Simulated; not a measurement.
# Bands of 1T-CrSe₂ monolayer along high-symmetry lines by spin

1T-CrSe₂ monolayer; a = 3.430 Å in the plane. Calculated with the PBE+U functional (a plane-wave cutoff of 420 eV and 18 × 18 × 1 k-points). The cell of 3 atoms carries a moment of 2.54 μB. Zero is the Fermi level, the same for both spins.

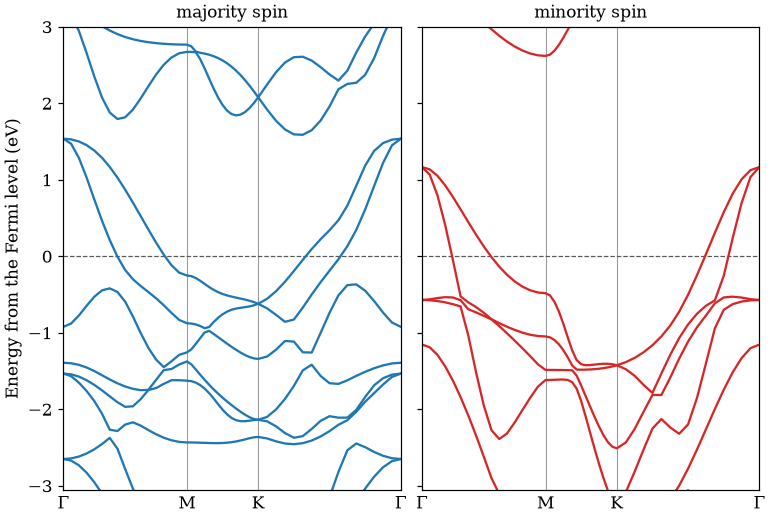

Two majority bands cross the Fermi level. Two minority bands cross the Fermi level. The bands are those of this one magnetic state; whether another order of the moments lies lower isn't tested here. The run leaves out spin–orbit coupling, which splits some of these bands by up to a few tenths of an eV.

Measured cost: 32 s on 4 threads of Arm Neoverse V2, shared host (SCF, bands and DOS, PBE+U-D3(BJ), spin-polarised, CrSe2, 3 atoms, k-mesh 18×18×1, cutoff 420 eV).
